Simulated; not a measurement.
# States layer by layer in Sc/Hf(0001)

The density of states of Sc/Hf(0001), projected onto the atoms of each layer (RPBE, 6 × 6 k-points in the plane). Symbols along the top name the layers, the dashed line is the Fermi level. The brightest or darkest 1 % of values share one colour.

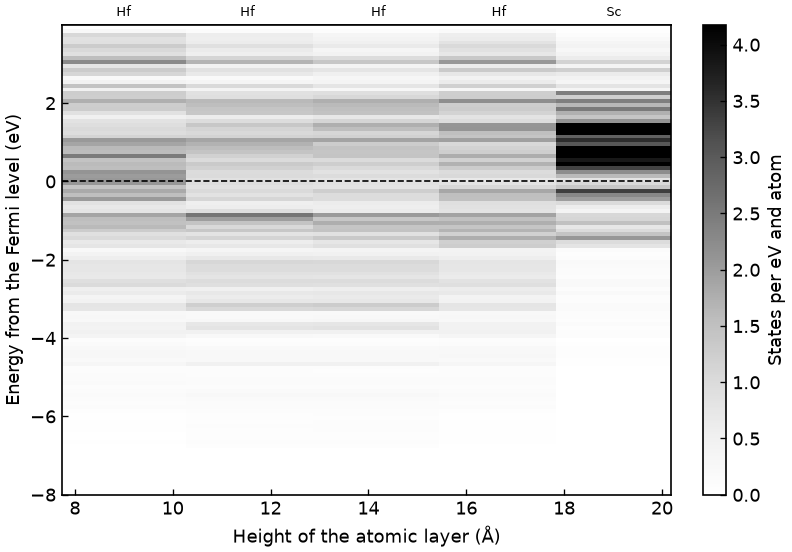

Within 1 eV of the Fermi level the Sc layer at 19.0 Å (one atom a cell, where full layers have four) has the most states, 2.68 per eV and atom, and the Hf layer at 14.2 Å the fewest, 1.08. There is one Sc atom to 35.5 Å² of surface. Sc sits on the upper face alone, at bridge sites; whether it would rather sit elsewhere isn't told here. The lower face is bare. Spin–orbit coupling is left out.

Values given without a source come from calculations.

Run time: 26 min on 4 threads of Arm Neoverse V2, shared host (relaxation of atoms and DOS, RPBE, Hf16Sc, 17 atoms, k-mesh 6×6×1, cutoff 420 eV).
